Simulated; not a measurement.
# CClF$_{3}$···Cl$_{3}$Si (doublet): what the fields show

```xyz
9

Cl    0.0570    0.0042    0.3210
Si   -0.3374    0.0456   -2.1321
Cl   -0.1290   -1.8413   -2.8618
Cl   -2.2219    0.7246   -2.4846
Cl    1.0229    1.2829   -3.0018
C     0.3531   -0.0456    2.2247
F     1.2943   -0.9249    2.4858
F    -0.7658   -0.3932    2.8199
F     0.7267    1.1477    2.6288
```

A transition-state structure; geometry: PBE0-D4/def2-TZVP.

Level of theory: UKS PBE0-D4/def2-TZVPP.

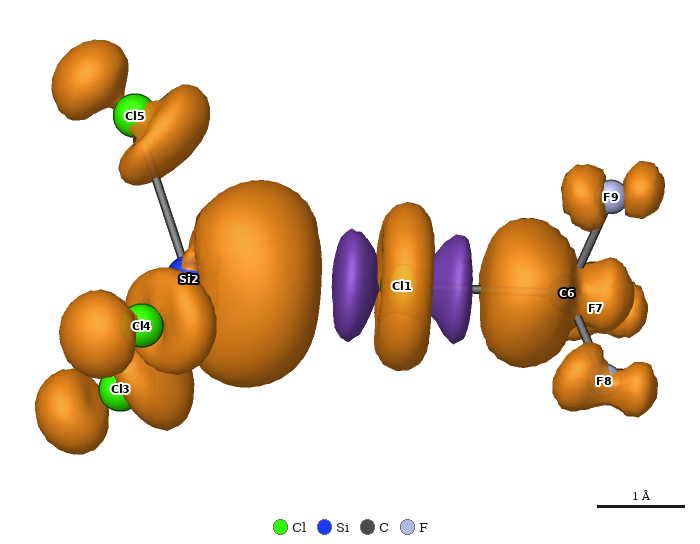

Figure 1. Isosurfaces of the spin density (α minus β) at +0.02 (orange) and −0.02 e/Å³ (purple), seen at a tilt.

Where is the unpaired spin?

The unpaired spin (1 electron) lies mostly on Si2 (about 0.4), C6 (about 0.2), Cl1 (about 0.1), Cl3 (about 0.1), Cl4 (about 0.1) and Cl5 (about 0.1), in electrons by Hirshfeld's partition.

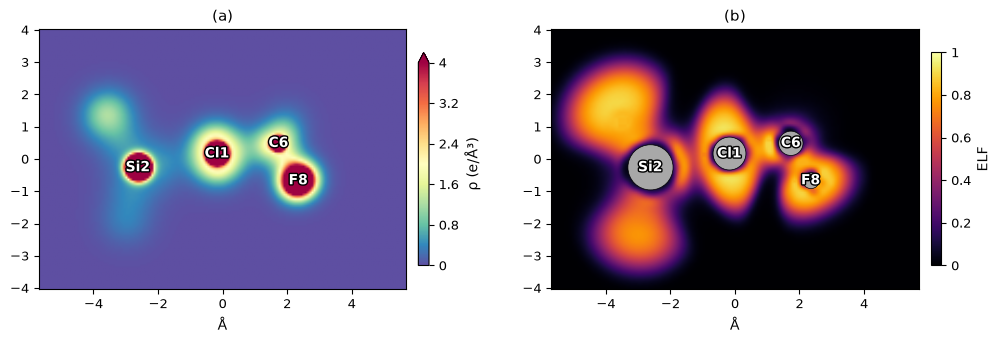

Figure 2. (a) electron density; (b) electron localisation function on the plane of atoms Cl1, C6 and F8. Grey discs cover the atomic cores in the ELF map.

What do the fields say about this system?

- The section cuts through Cl, Si, C and F sites.
- Si2···Cl1 (2.48 Å): the density falls to about 0.41 e/Å³ on the way; the ELF peaks at about 0.75 between the atoms.
- C–F (1.31 Å): ρ is about 2.6 e/Å³ halfway; the ELF peaks at about 0.85 between the atoms (a polar covalent bond).
- C–Cl (1.93 Å): the density is about 1 e/Å³ at the midpoint; the ELF peaks at about 0.90 between the atoms: a shared electron pair.
- The ELF also peaks beside F8, Cl1 and Cl5, away from the bonds: non-bonding electrons, paired or unpaired.

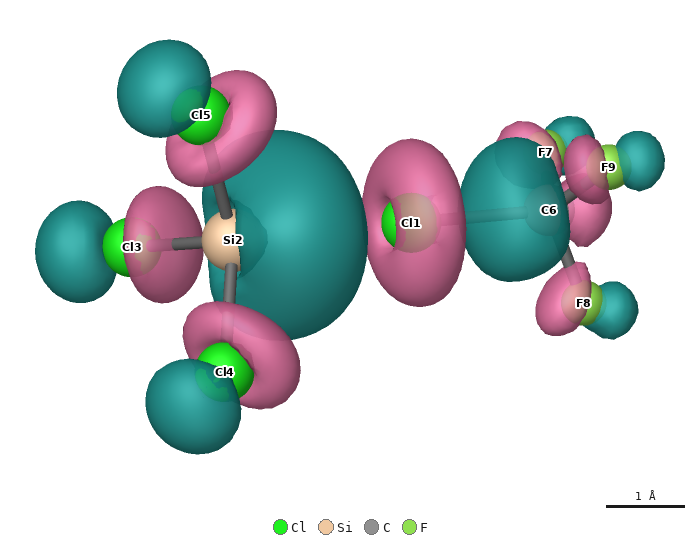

Figure 3. The LUMO (β) at ±0.1 Å⁻³ᐟ² (teal and pink are the two phases), seen at a tilt.

Describe this orbital and give its energy.

Its weight (Hirshfeld) is mainly on Si2 (about 35 %), Cl1 (about 15 %), C6 (about 15 %), Cl3 (about 10 %), Cl4 (about 10 %) and Cl5 (about 10 %). Its energy is −3.55 eV.

Timing: the PBE0-D4/def2-TZVPP run behind this (9 atoms in its input) took 13 s on one NVIDIA H100 GPU, with 4 threads of AMD EPYC 7R13. Command: `dft run in.yaml --threads 4 --pin off --events-out ev --progress --plain --max-ram 66560MiB --backend cuda --devices 0, --max-vram 37GiB`. The host and GPU were shared, and the program was a development build.
